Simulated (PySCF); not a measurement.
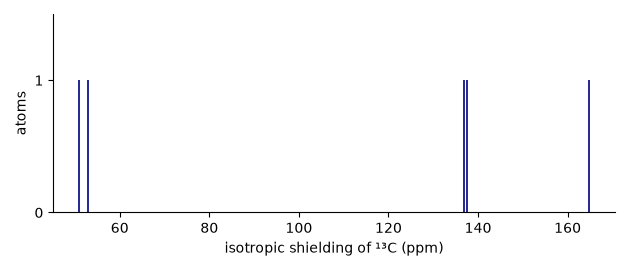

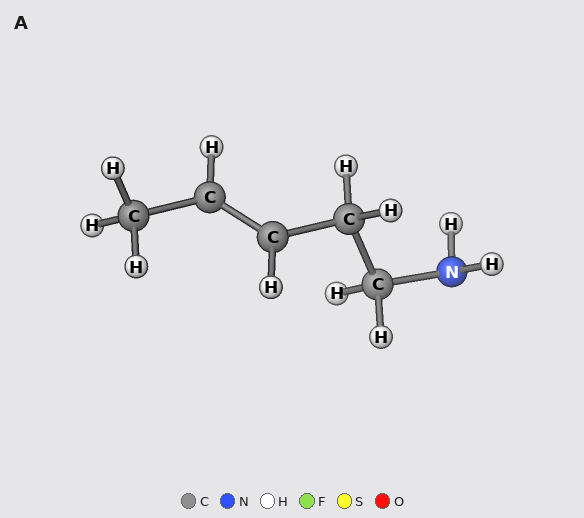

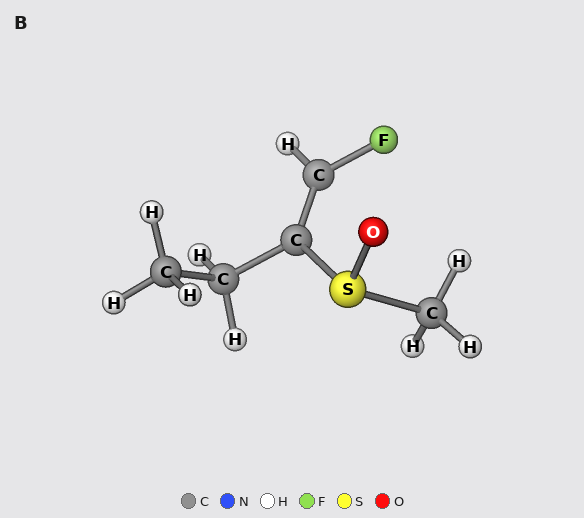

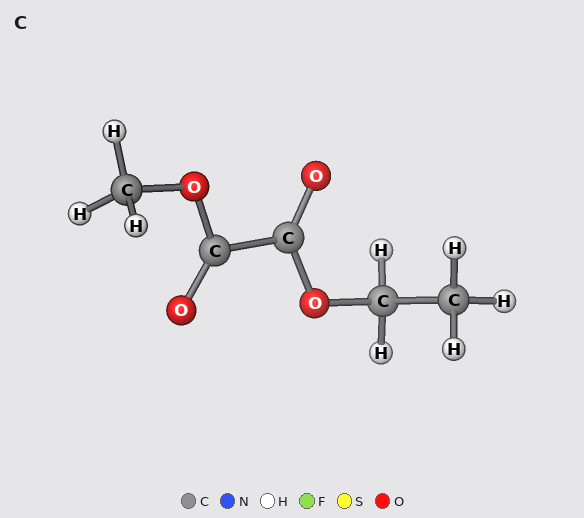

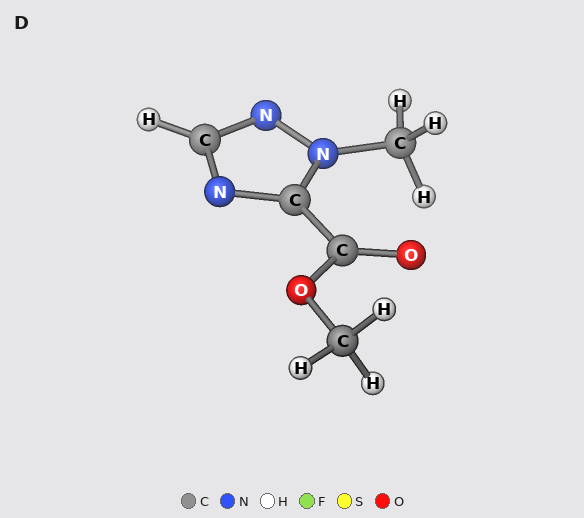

The sticks are computed shieldings of one of the molecules, for one fixed geometry (GFN2-xTB) with near-equal lines merged to their mean. Low shielding means a high chemical shift. Method: GIAO PBE0/pcSseg-1 NMR shielding, non-relativistic, gas phase (PySCF 2.14.0).

### Match the spectrum to a structure.

A, `C/C=C/CCN`. Its 5 C atoms give lines at 50.8, 53.0, 136.8, 137.6, 164.8 ppm.

Time and hardware: 4 timed runs behind this (PBE0/pcSseg-1 NMR shielding; inputs of 17 atoms) needed 54 s to 1.8 min of wall time each, on one thread (processor not recorded).
